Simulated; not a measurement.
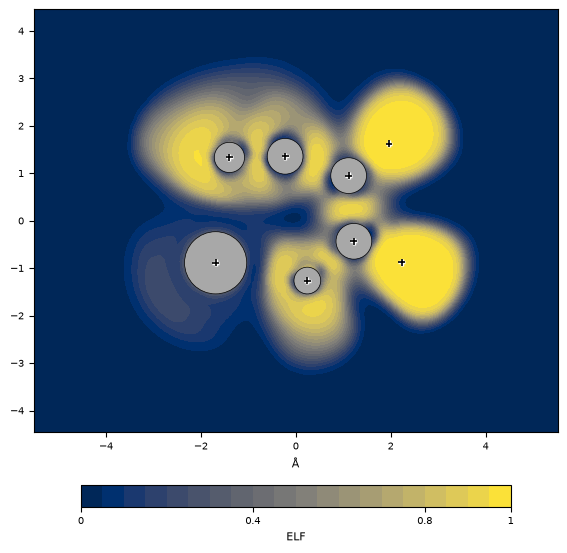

The electron localisation function on a plane through atoms (crosses mark nuclei in the plane; grey discs cover the cores).

The calculation used isolated molecule in a Gaussian basis; Kohn-Sham density functional theory, functional PBE0.

Candidates:
A. C6H6BOP
B. C4H5F3Ge
C. C4H6GaNO

Which candidate gave the map?

Answer. Candidate C: C4H6GaNO on the plane of atoms O7, C4 and H13, which holds C, Ga, N, O and H. C–N (1.17 Å): the ELF peaks at about 0.85 between the atoms; a short, multiple covalent bond. C–O (1.28 Å): the ELF peaks at about 0.90 between the atoms, as expected for a short, strongly polar bond.

Run times: 3 timed runs behind this (inputs of 13 to 15 atoms) took 12 to 18 s of wall time each, on 2 threads of various Arm Neoverse and Intel Xeon processors. The hosts were shared, so the times are rough. The program was a development build.
